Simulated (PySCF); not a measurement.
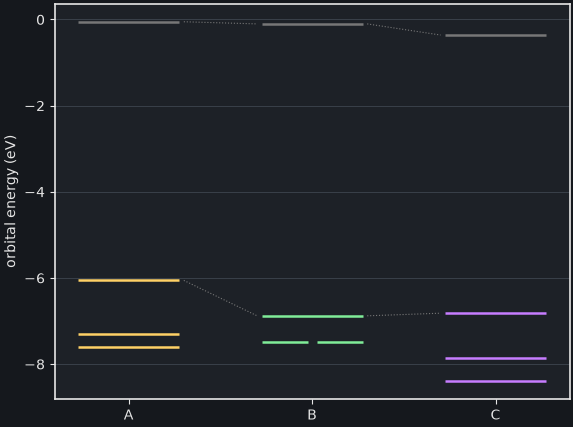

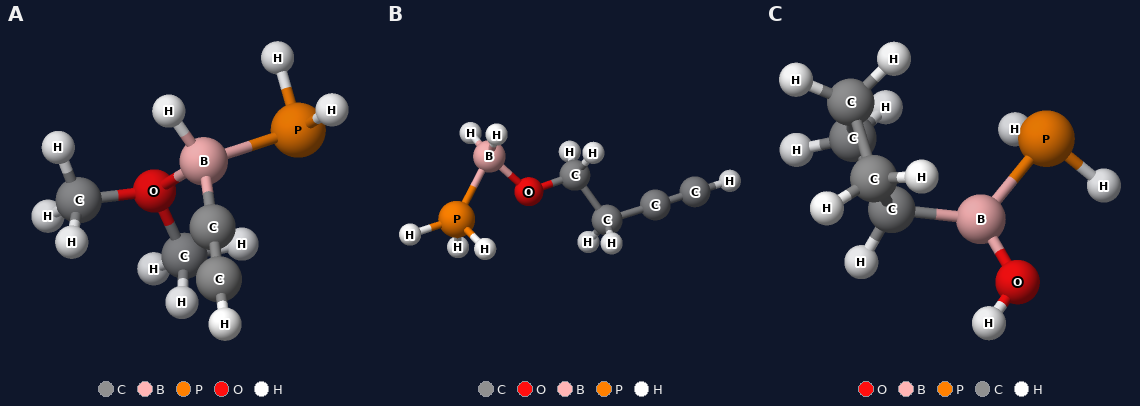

Related molecules: A is C₄H₁₀BOP, SMILES C#C[B@@H-](P)[O+](C)C; B is C₄H₁₀BOP, SMILES C#CCCO[BH2-][PH3+]; C is C₄H₁₀BOP, SMILES OB(P)C1CCC1. Frontier orbital energies, B3LYP/def2-SVPD, PySCF, at a GFN2-xTB geometry (no frequency check); drawn are at most three filled levels and, in grey, the LUMO with any level within 0.03 eV of it; dotted lines join the HOMOs and the LUMOs.

**What does the change do to the frontier levels?**

From A to B the HOMO falls by 0.82 eV and the LUMO hardly moves, so the separation goes from 6.00 to 6.78 eV. From A to C the HOMO falls by 0.76 eV and the LUMO falls by 0.31 eV, so the separation goes from 6.00 to 6.46 eV.

Limits of at least one run: one conformer of a flexible molecule; the tight-binding geometry is rougher than a DFT one and adds to the error.

Run times: 3 timed runs behind this (TDDFT B3LYP/def2-SVPD; inputs of 17 atoms) took 71 to 74 s of wall time each, on one thread of Arm Neoverse N1. The hosts were shared, so the times are rough.
